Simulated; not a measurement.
CH6BClO2: molecular dynamics (part 1 of 3)

CH6BClO2, computed with RKS PBE-D4/def2-SVP.

It belongs to a series of runs on one base structure; here: dynamics from the highest image of the converged band. Figures and captions count atoms from 1; the log counts them from 0 in places.

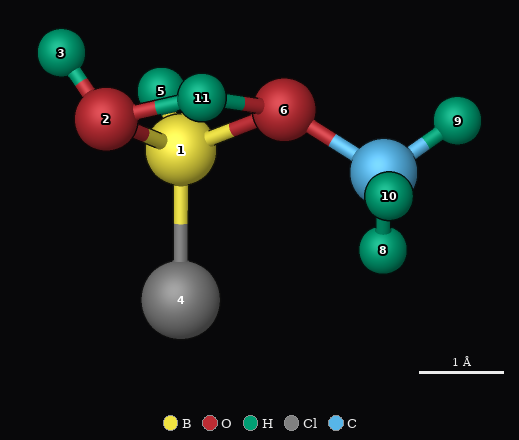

Figure 1. The input geometry (ball-and-stick view, seen at a tilt; atoms are numbered from 1 in the order of the input). Bond lengths as drawn: B–Cl 1.82 Å, B–H 1.22 Å, B–O 1.55 to 1.56 Å, C–H 1.11 Å, C–O 1.43 Å and H–O 0.98 to 1.25 Å.

### The input
```yaml
crystal:
  periodic: [false, false, false]
  atoms:
    - { symbol: B, position_ang: [0.259698, 0.0687, 0.375875] }
    - { symbol: O, position_ang: [-0.765646, -0.26007, 1.506549] }
    - { symbol: H, position_ang: [-1.665434, -0.346943, 1.137607] }
    - { symbol: Cl, position_ang: [1.791972, -0.900485, 0.565666] }
    - { symbol: H, position_ang: [-0.241177, 0.033952, -0.734775] }
    - { symbol: O, position_ang: [0.370608, 1.504178, 0.948022] }
    - { symbol: C, position_ang: [1.575309, 2.175537, 1.317401] }
    - { symbol: H, position_ang: [2.451183, 1.582589, 0.98622] }
    - { symbol: H, position_ang: [1.594316, 3.177959, 0.84344] }
    - { symbol: H, position_ang: [1.626572, 2.295082, 2.418891] }
    - { symbol: H, position_ang: [-0.4303, 0.898101, 1.690804] }
basis:
  gaussian: { orbitals: def2-SVP }
hamiltonian:
  xc: pbe
  dispersion: d4
md:
  timestep: 0.5
  n_steps: 200
  ensemble: nve
  temperature: 100.0
  initial_velocities: maxwell_boltzmann
  seed: 10974
```

Command:
```bash
dft run input.yaml --threads 2 --pin off --max-ram 3072MiB --backend cpu --events-out ev --progress --plain --runs-dir out
```

### Log
```
Engine: dft, aarch64-unknown-linux-gnu
Functional definition: PBE
  parameter kappa = 0.804
  parameter beta = 0.06672455060314922
  exchange = pbe_x(kappa = kappa, mu = beta*pi^2/3)
  correlation = pbe_c(beta = beta)
1141 factors; their error is unknown
mean field evaluation 1: about -18401.7801 eV, gradient 5.9e1 eV
mean field evaluation 2: about -18388.7324 eV, gradient 1.0e2 eV
mean field evaluation 4: about -18408.9140 eV, gradient 4.8e0 eV
mean field evaluation 8: about -18408.9602 eV, gradient 1.6e-1 eV
mean field evaluation 16: about -18408.9152 eV, gradient 1.1e-4 eV
mean field -18408.91517831 eV, -676.5151547922 hartree, gradient 7.9e-5 eV, S^2 0.000000; 0 other end points of the search recorded, 0 dependent functions left out
the calculation of the forces begins
reference -18408.91521114 eV, -676.5151559984 hartree; 25, 25 occupied and 79, 79 virtual orbitals, 1141 factors
md step     0: t =     0.00 fs  T =   100.0 K  F+E_penalty+E_count = -18409.12208319 eV  E_kin = 0.116334 eV  conserved = -18409.00574919 eV  (28 SCF iters)
these checks for a lower state are left out or cut short: starts, cluster_reference, orbital_swaps, neighbouring_geometries, increment
1141 factors; their error is unknown
mean field -18408.91390312 eV, -676.5151079295 hartree, gradient 1.7e-5 eV, S^2 0.000000; 0 other end points of the search recorded, 0 dependent functions left out
the calculation of the forces begins
reference -18408.91393592 eV, -676.5151091349 hartree; 25, 25 occupied and 79, 79 virtual orbitals, 1141 factors
md step     1: t =     0.50 fs  T =    98.9 K  F+E_penalty+E_count = -18409.12080068 eV  E_kin = 0.115064 eV  conserved = -18409.00573656 eV  (31 SCF iters)
[... from here on the SCF iterations and repeated set-up lines of each step are left out, up to the last step ...]
md step     2: t =     1.00 fs  T =    96.0 K  F+E_penalty+E_count = -18409.11739835 eV  E_kin = 0.111690 eV  conserved = -18409.00570799 eV  (30 SCF iters)
md step     3: t =     1.50 fs  T =    91.7 K  F+E_penalty+E_count = -18409.11231547 eV  E_kin = 0.106645 eV  conserved = -18409.00567088 eV  (30 SCF iters)
md step     4: t =     2.00 fs  T =    86.4 K  F+E_penalty+E_count = -18409.10612734 eV  E_kin = 0.100493 eV  conserved = -18409.00563421 eV  (31 SCF iters)
md step     5: t =     2.50 fs  T =    80.6 K  F+E_penalty+E_count = -18409.09940811 eV  E_kin = 0.093804 eV  conserved = -18409.00560455 eV  (31 SCF iters)
md step     6: t =     3.00 fs  T =    74.8 K  F+E_penalty+E_count = -18409.09262549 eV  E_kin = 0.087041 eV  conserved = -18409.00558483 eV  (30 SCF iters)
md step     7: t =     3.50 fs  T =    69.2 K  F+E_penalty+E_count = -18409.08609731 eV  E_kin = 0.080524 eV  conserved = -18409.00557336 eV  (30 SCF iters)
md step     8: t =     4.00 fs  T =    64.0 K  F+E_penalty+E_count = -18409.08001425 eV  E_kin = 0.074448 eV  conserved = -18409.00556616 eV  (31 SCF iters)
md step     9: t =     4.50 fs  T =    59.3 K  F+E_penalty+E_count = -18409.07449820 eV  E_kin = 0.068938 eV  conserved = -18409.00555975 eV  (30 SCF iters)
md step    10: t =     5.00 fs  T =    55.1 K  F+E_penalty+E_count = -18409.06965642 eV  E_kin = 0.064104 eV  conserved = -18409.00555267 eV  (30 SCF iters)
md step    11: t =     5.50 fs  T =    51.6 K  F+E_penalty+E_count = -18409.06560414 eV  E_kin = 0.060058 eV  conserved = -18409.00554595 eV  (30 SCF iters)
md step    12: t =     6.00 fs  T =    48.9 K  F+E_penalty+E_count = -18409.06244848 eV  E_kin = 0.056906 eV  conserved = -18409.00554234 eV  (31 SCF iters)
md step    13: t =     6.50 fs  T =    47.0 K  F+E_penalty+E_count = -18409.06024741 eV  E_kin = 0.054703 eV  conserved = -18409.00554431 eV  (31 SCF iters)
md step    14: t =     7.00 fs  T =    45.9 K  F+E_penalty+E_count = -18409.05896961 eV  E_kin = 0.053416 eV  conserved = -18409.00555319 eV  (30 SCF iters)
md step    15: t =     7.50 fs  T =    45.5 K  F+E_penalty+E_count = -18409.05847598 eV  E_kin = 0.052908 eV  conserved = -18409.00556772 eV  (30 SCF iters)
md step    16: t =     8.00 fs  T =    45.5 K  F+E_penalty+E_count = -18409.05853807 eV  E_kin = 0.052953 eV  conserved = -18409.00558471 eV  (30 SCF iters)
md step    17: t =     8.50 fs  T =    45.8 K  F+E_penalty+E_count = -18409.05888905 eV  E_kin = 0.053289 eV  conserved = -18409.00559983 eV  (31 SCF iters)
md step    18: t =     9.00 fs  T =    46.1 K  F+E_penalty+E_count = -18409.05929156 eV  E_kin = 0.053682 eV  conserved = -18409.00560935 eV  (29 SCF iters)
md step    19: t =     9.50 fs  T =    46.4 K  F+E_penalty+E_count = -18409.05959538 eV  E_kin = 0.053984 eV  conserved = -18409.00561179 eV  (30 SCF iters)
md step    20: t =    10.00 fs  T =    46.5 K  F+E_penalty+E_count = -18409.05976013 eV  E_kin = 0.054151 eV  conserved = -18409.00560866 eV  (30 SCF iters)
md step    21: t =    10.50 fs  T =    46.6 K  F+E_penalty+E_count = -18409.05983171 eV  E_kin = 0.054228 eV  conserved = -18409.00560332 eV  (31 SCF iters)
md step    22: t =    11.00 fs  T =    46.7 K  F+E_penalty+E_count = -18409.05988649 eV  E_kin = 0.054286 eV  conserved = -18409.00560045 eV  (30 SCF iters)
md step    23: t =    11.50 fs  T =    46.7 K  F+E_penalty+E_count = -18409.05996821 eV  E_kin = 0.054367 eV  conserved = -18409.00560168 eV  (31 SCF iters)
md step    24: t =    12.00 fs  T =    46.8 K  F+E_penalty+E_count = -18409.06005783 eV  E_kin = 0.054452 eV  conserved = -18409.00560627 eV  (30 SCF iters)
md step    25: t =    12.50 fs  T =    46.8 K  F+E_penalty+E_count = -18409.06008565 eV  E_kin = 0.054474 eV  conserved = -18409.00561176 eV  (30 SCF iters)
md step    26: t =    13.00 fs  T =    46.7 K  F+E_penalty+E_count = -18409.05997371 eV  E_kin = 0.054360 eV  conserved = -18409.00561409 eV  (30 SCF iters)
md step    27: t =    13.50 fs  T =    46.5 K  F+E_penalty+E_count = -18409.05968568 eV  E_kin = 0.054073 eV  conserved = -18409.00561237 eV  (30 SCF iters)
md step    28: t =    14.00 fs  T =    46.1 K  F+E_penalty+E_count = -18409.05924642 eV  E_kin = 0.053639 eV  conserved = -18409.00560739 eV  (30 SCF iters)
md step    29: t =    14.50 fs  T =    45.7 K  F+E_penalty+E_count = -18409.05872963 eV  E_kin = 0.053128 eV  conserved = -18409.00560180 eV  (30 SCF iters)
md step    30: t =    15.00 fs  T =    45.2 K  F+E_penalty+E_count = -18409.05821977 eV  E_kin = 0.052622 eV  conserved = -18409.00559807 eV  (31 SCF iters)
md step    31: t =    15.50 fs  T =    44.8 K  F+E_penalty+E_count = -18409.05777244 eV  E_kin = 0.052175 eV  conserved = -18409.00559749 eV  (30 SCF iters)
md step    32: t =    16.00 fs  T =    44.5 K  F+E_penalty+E_count = -18409.05739333 eV  E_kin = 0.051794 eV  conserved = -18409.00559956 eV  (30 SCF iters)
md step    33: t =    16.50 fs  T =    44.2 K  F+E_penalty+E_count = -18409.05704626 eV  E_kin = 0.051444 eV  conserved = -18409.00560202 eV  (30 SCF iters)
md step    34: t =    17.00 fs  T =    43.9 K  F+E_penalty+E_count = -18409.05668916 eV  E_kin = 0.051087 eV  conserved = -18409.00560175 eV  (31 SCF iters)
md step    35: t =    17.50 fs  T =    43.6 K  F+E_penalty+E_count = -18409.05632367 eV  E_kin = 0.050728 eV  conserved = -18409.00559611 eV  (30 SCF iters)
md step    36: t =    18.00 fs  T =    43.4 K  F+E_penalty+E_count = -18409.05603665 eV  E_kin = 0.050452 eV  conserved = -18409.00558431 eV  (30 SCF iters)
md step    37: t =    18.50 fs  T =    43.4 K  F+E_penalty+E_count = -18409.05601099 eV  E_kin = 0.050442 eV  conserved = -18409.00556852 eV  (30 SCF iters)
md step    38: t =    19.00 fs  T =    43.8 K  F+E_penalty+E_count = -18409.05649087 eV  E_kin = 0.050937 eV  conserved = -18409.00555369 eV  (28 SCF iters)
md step    39: t =    19.50 fs  T =    44.8 K  F+E_penalty+E_count = -18409.05770501 eV  E_kin = 0.052159 eV  conserved = -18409.00554574 eV  (30 SCF iters)
md step    40: t =    20.00 fs  T =    46.6 K  F+E_penalty+E_count = -18409.05977466 eV  E_kin = 0.054226 eV  conserved = -18409.00554903 eV  (30 SCF iters)
md step    41: t =    20.50 fs  T =    49.1 K  F+E_penalty+E_count = -18409.06264594 eV  E_kin = 0.057082 eV  conserved = -18409.00556416 eV  (30 SCF iters)
md step    42: t =    21.00 fs  T =    52.0 K  F+E_penalty+E_count = -18409.06608127 eV  E_kin = 0.060494 eV  conserved = -18409.00558733 eV  (31 SCF iters)
md step    43: t =    21.50 fs  T =    55.1 K  F+E_penalty+E_count = -18409.06971847 eV  E_kin = 0.064107 eV  conserved = -18409.00561191 eV  (31 SCF iters)
md step    44: t =    22.00 fs  T =    58.1 K  F+E_penalty+E_count = -18409.07317344 eV  E_kin = 0.067542 eV  conserved = -18409.00563120 eV  (30 SCF iters)
md step    45: t =    22.50 fs  T =    60.6 K  F+E_penalty+E_count = -18409.07614230 eV  E_kin = 0.070501 eV  conserved = -18409.00564104 eV  (30 SCF iters)
md step    46: t =    23.00 fs  T =    62.6 K  F+E_penalty+E_count = -18409.07846280 eV  E_kin = 0.072820 eV  conserved = -18409.00564246 eV  (30 SCF iters)
md step    47: t =    23.50 fs  T =    64.0 K  F+E_penalty+E_count = -18409.08011133 eV  E_kin = 0.074473 eV  conserved = -18409.00563875 eV  (31 SCF iters)
md step    48: t =    24.00 fs  T =    64.9 K  F+E_penalty+E_count = -18409.08115125 eV  E_kin = 0.075517 eV  conserved = -18409.00563376 eV  (31 SCF iters)
md step    49: t =    24.50 fs  T =    65.4 K  F+E_penalty+E_count = -18409.08166226 eV  E_kin = 0.076031 eV  conserved = -18409.00563157 eV  (31 SCF iters)
md step    50: t =    25.00 fs  T =    65.4 K  F+E_penalty+E_count = -18409.08168176 eV  E_kin = 0.076049 eV  conserved = -18409.00563307 eV  (31 SCF iters)
md step    51: t =    25.50 fs  T =    64.9 K  F+E_penalty+E_count = -18409.08119162 eV  E_kin = 0.075556 eV  conserved = -18409.00563594 eV  (30 SCF iters)
md step    52: t =    26.00 fs  T =    64.1 K  F+E_penalty+E_count = -18409.08015590 eV  E_kin = 0.074521 eV  conserved = -18409.00563511 eV  (31 SCF iters)
md step    53: t =    26.50 fs  T =    62.7 K  F+E_penalty+E_count = -18409.07859741 eV  E_kin = 0.072972 eV  conserved = -18409.00562537 eV  (30 SCF iters)
md step    54: t =    27.00 fs  T =    61.1 K  F+E_penalty+E_count = -18409.07667888 eV  E_kin = 0.071075 eV  conserved = -18409.00560380 eV  (30 SCF iters)
md step    55: t =    27.50 fs  T =    59.5 K  F+E_penalty+E_count = -18409.07474979 eV  E_kin = 0.069178 eV  conserved = -18409.00557148 eV  (30 SCF iters)
md step    56: t =    28.00 fs  T =    58.3 K  F+E_penalty+E_count = -18409.07332951 eV  E_kin = 0.067796 eV  conserved = -18409.00553381 eV  (31 SCF iters)
md step    57: t =    28.50 fs  T =    58.0 K  F+E_penalty+E_count = -18409.07302272 eV  E_kin = 0.067524 eV  conserved = -18409.00549906 eV  (29 SCF iters)
md step    58: t =    29.00 fs  T =    59.2 K  F+E_penalty+E_count = -18409.07439315 eV  E_kin = 0.068919 eV  conserved = -18409.00547454 eV  (30 SCF iters)
md step    59: t =    29.50 fs  T =    62.2 K  F+E_penalty+E_count = -18409.07784653 eV  E_kin = 0.072382 eV  conserved = -18409.00546462 eV  (30 SCF iters)
md step    60: t =    30.00 fs  T =    67.1 K  F+E_penalty+E_count = -18409.08356429 eV  E_kin = 0.078095 eV  conserved = -18409.00546886 eV  (30 SCF iters)
md step    61: t =    30.50 fs  T =    73.9 K  F+E_penalty+E_count = -18409.09150934 eV  E_kin = 0.086026 eV  conserved = -18409.00548329 eV  (30 SCF iters)
md step    62: t =    31.00 fs  T =    82.5 K  F+E_penalty+E_count = -18409.10148693 eV  E_kin = 0.095984 eV  conserved = -18409.00550279 eV  (30 SCF iters)
md step    63: t =    31.50 fs  T =    92.6 K  F+E_penalty+E_count = -18409.11322433 eV  E_kin = 0.107701 eV  conserved = -18409.00552337 eV  (29 SCF iters)
md step    64: t =    32.00 fs  T =   103.9 K  F+E_penalty+E_count = -18409.12643298 eV  E_kin = 0.120890 eV  conserved = -18409.00554342 eV  (30 SCF iters)
md step    65: t =    32.50 fs  T =   116.3 K  F+E_penalty+E_count = -18409.14083449 eV  E_kin = 0.135271 eV  conserved = -18409.00556347 eV  (30 SCF iters)
md step    66: t =    33.00 fs  T =   129.4 K  F+E_penalty+E_count = -18409.15615286 eV  E_kin = 0.150568 eV  conserved = -18409.00558450 eV  (30 SCF iters)
md step    67: t =    33.50 fs  T =   143.1 K  F+E_penalty+E_count = -18409.17209294 eV  E_kin = 0.166484 eV  conserved = -18409.00560865 eV  (30 SCF iters)
md step    68: t =    34.00 fs  T =   157.0 K  F+E_penalty+E_count = -18409.18831886 eV  E_kin = 0.182683 eV  conserved = -18409.00563569 eV  (30 SCF iters)
md step    69: t =    34.50 fs  T =   170.9 K  F+E_penalty+E_count = -18409.20445527 eV  E_kin = 0.198793 eV  conserved = -18409.00566241 eV  (29 SCF iters)
md step    70: t =    35.00 fs  T =   184.3 K  F+E_penalty+E_count = -18409.22012032 eV  E_kin = 0.214434 eV  conserved = -18409.00568680 eV  (30 SCF iters)
md step    71: t =    35.50 fs  T =   197.1 K  F+E_penalty+E_count = -18409.23497231 eV  E_kin = 0.229267 eV  conserved = -18409.00570490 eV  (29 SCF iters, 3 dispersion substeps)
md step    72: t =    36.00 fs  T =   208.9 K  F+E_penalty+E_count = -18409.24876735 eV  E_kin = 0.243053 eV  conserved = -18409.00571395 eV  (29 SCF iters, 3 dispersion substeps)
md step    73: t =    36.50 fs  T =   219.8 K  F+E_penalty+E_count = -18409.26139594 eV  E_kin = 0.255682 eV  conserved = -18409.00571434 eV  (29 SCF iters, 3 dispersion substeps)
md step    74: t =    37.00 fs  T =   229.7 K  F+E_penalty+E_count = -18409.27287875 eV  E_kin = 0.267170 eV  conserved = -18409.00570857 eV  (30 SCF iters, 3 dispersion substeps)
md step    75: t =    37.50 fs  T =   238.6 K  F+E_penalty+E_count = -18409.28332374 eV  E_kin = 0.277622 eV  conserved = -18409.00570127 eV  (29 SCF iters, 3 dispersion substeps)
md step    76: t =    38.00 fs  T =   246.8 K  F+E_penalty+E_count = -18409.29286000 eV  E_kin = 0.287164 eV  conserved = -18409.00569601 eV  (29 SCF iters, 3 dispersion substeps)
md step    77: t =    38.50 fs  T =   254.3 K  F+E_penalty+E_count = -18409.30158613 eV  E_kin = 0.295893 eV  conserved = -18409.00569343 eV  (28 SCF iters, 3 dispersion substeps)
md step    78: t =    39.00 fs  T =   261.2 K  F+E_penalty+E_count = -18409.30956064 eV  E_kin = 0.303869 eV  conserved = -18409.00569118 eV  (30 SCF iters, 3 dispersion substeps)
md step    79: t =    39.50 fs  T =   267.5 K  F+E_penalty+E_count = -18409.31683726 eV  E_kin = 0.311151 eV  conserved = -18409.00568597 eV  (30 SCF iters, 3 dispersion substeps)
md step    80: t =    40.00 fs  T =   273.2 K  F+E_penalty+E_count = -18409.32351750 eV  E_kin = 0.317842 eV  conserved = -18409.00567554 eV  (29 SCF iters, 3 dispersion substeps)
md step    81: t =    40.50 fs  T =   278.6 K  F+E_penalty+E_count = -18409.32978457 eV  E_kin = 0.324123 eV  conserved = -18409.00566129 eV  (30 SCF iters, 3 dispersion substeps)
md step    82: t =    41.00 fs  T =   283.9 K  F+E_penalty+E_count = -18409.33588712 eV  E_kin = 0.330240 eV  conserved = -18409.00564668 eV  (29 SCF iters, 3 dispersion substeps)
md step    83: t =    41.50 fs  T =   289.2 K  F+E_penalty+E_count = -18409.34207719 eV  E_kin = 0.336440 eV  conserved = -18409.00563746 eV  (29 SCF iters, 3 dispersion substeps)
md step    84: t =    42.00 fs  T =   294.7 K  F+E_penalty+E_count = -18409.34852029 eV  E_kin = 0.342882 eV  conserved = -18409.00563858 eV  (30 SCF iters, 3 dispersion substeps)
md step    85: t =    42.50 fs  T =   300.5 K  F+E_penalty+E_count = -18409.35521833 eV  E_kin = 0.349566 eV  conserved = -18409.00565266 eV  (29 SCF iters, 3 dispersion substeps)
md step    86: t =    43.00 fs  T =   306.3 K  F+E_penalty+E_count = -18409.36197568 eV  E_kin = 0.356299 eV  conserved = -18409.00567655 eV  (29 SCF iters, 3 dispersion substeps)
md step    87: t =    43.50 fs  T =   311.8 K  F+E_penalty+E_count = -18409.36843508 eV  E_kin = 0.362730 eV  conserved = -18409.00570511 eV  (29 SCF iters, 3 dispersion substeps)
md step    88: t =    44.00 fs  T =   316.7 K  F+E_penalty+E_count = -18409.37416625 eV  E_kin = 0.368436 eV  conserved = -18409.00573034 eV  (29 SCF iters, 3 dispersion substeps)
md step    89: t =    44.50 fs  T =   320.7 K  F+E_penalty+E_count = -18409.37878873 eV  E_kin = 0.373043 eV  conserved = -18409.00574553 eV  (30 SCF iters, 3 dispersion substeps)
md step    90: t =    45.00 fs  T =   323.5 K  F+E_penalty+E_count = -18409.38207889 eV  E_kin = 0.376332 eV  conserved = -18409.00574724 eV  (30 SCF iters, 3 dispersion substeps)
md step    91: t =    45.50 fs  T =   325.2 K  F+E_penalty+E_count = -18409.38402167 eV  E_kin = 0.378284 eV  conserved = -18409.00573727 eV  (30 SCF iters, 3 dispersion substeps)
```

Timing: a run of the PBE-D4/def2-SVP dynamics calculation behind this (11 atoms in its input) took 6.7 min (wall time) on 2 threads of Intel Xeon Platinum 8259CL (Skylake/Cascade Lake), with a peak memory of 0.17 GiB. The host was shared, and the program was a development build.
